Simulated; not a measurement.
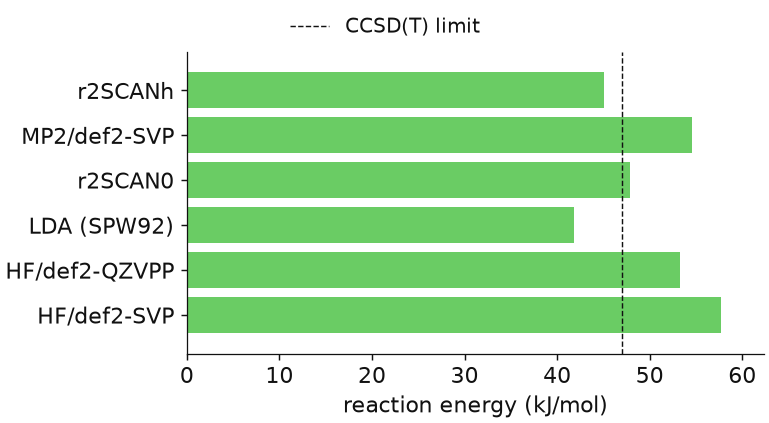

Electronic reaction energy of CH₅AlOS (C[S][AlH][OH]) + CH₅NSn ([CH3][Sn][NH2]) [singlet] → C₂H₇AlS ([CH3][AlH][S]C) + SnNH₃O ([NH2][Sn][OH]) [singlet] (SMILES in brackets) at several levels (functionals in def2-TZVPP unless a basis is named), isolated molecules at PBE0-D4 triple-zeta geometries, minima by their frequencies, no zero-point or thermal terms. The line is frozen-core CCSD(T) at the basis limit (MP2 extrapolated from triple and quadruple zeta, plus CCSD(T) less MP2 in a smaller set). The distance of MP2/def2-SVP and HF/def2-SVP to the limit includes basis error. Core potentials past Kr. The limit lies 5.2 kJ/mol from CCSD(T)/def2-TZVPP, so the line itself is uncertain by a part of that.

> Which level comes closest to the line (CCSD(T) limit), and which misses most?

Closest r2SCAN0 (47.8 kJ/mol), against 47.0 kJ/mol; farthest HF/def2-SVP (57.8 kJ/mol).

> Give the values.

```
        level  kJ/mol  less CCSD(T) limit
      r2SCANh    45.0                −2.0
 MP2/def2-SVP    54.6                 7.6
      r2SCAN0    47.8                 0.9
  LDA (SPW92)    41.8                −5.2
HF/def2-QZVPP    53.3                 6.3
  HF/def2-SVP    57.8                10.8
CCSD(T) limit    47.0                 0.0
```

Note: outer-core shells are correlated without core-valence functions, which makes the correlated values less sure; spin-orbit coupling is left out, and with Sn it can shift these values; one conformer of each flexible molecule.
